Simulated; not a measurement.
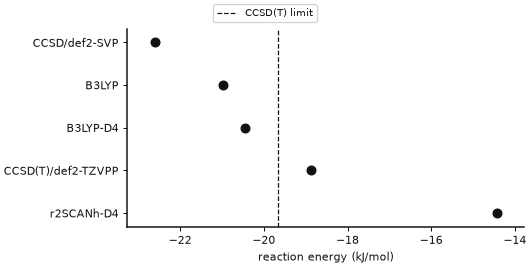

Electronic reaction energy of CH₃BOS (SB1CO1) + BH₃O (BO) → CH₄B₂O₂ (BOB1CO1) + H₂S (S) (SMILES in brackets) at several levels (functionals in def2-TZVPP unless a basis is named), isolated molecules at PBE0-D4 triple-zeta geometries, minima by their frequencies, no zero-point or thermal terms. The line is frozen-core CCSD(T) at the basis limit (MP2 extrapolated from triple and quadruple zeta, plus CCSD(T) less MP2 in a smaller set). No dispersion term is added to B3LYP. The distance of CCSD/def2-SVP and CCSD(T)/def2-TZVPP to the limit includes basis error.

**What do zero-point energy and temperature add?**

Zero-point change −10.6 kJ/mol; at 298.15 K and 1 bar the CCSD(T) limit plus thermal terms gives an enthalpy of reaction of −27.4 and a free energy of −30.3 kJ/mol (harmonic PBE0-D4 modes, ideal gas).

**Which level comes closest to the line (CCSD(T) limit), and which misses most?**

Closest B3LYP-D4 (−20.5 kJ/mol) and CCSD(T)/def2-TZVPP (−18.9 kJ/mol), against −19.7 kJ/mol; farthest r2SCANh-D4 (−14.4 kJ/mol).

Caveats: one conformer of each flexible molecule.
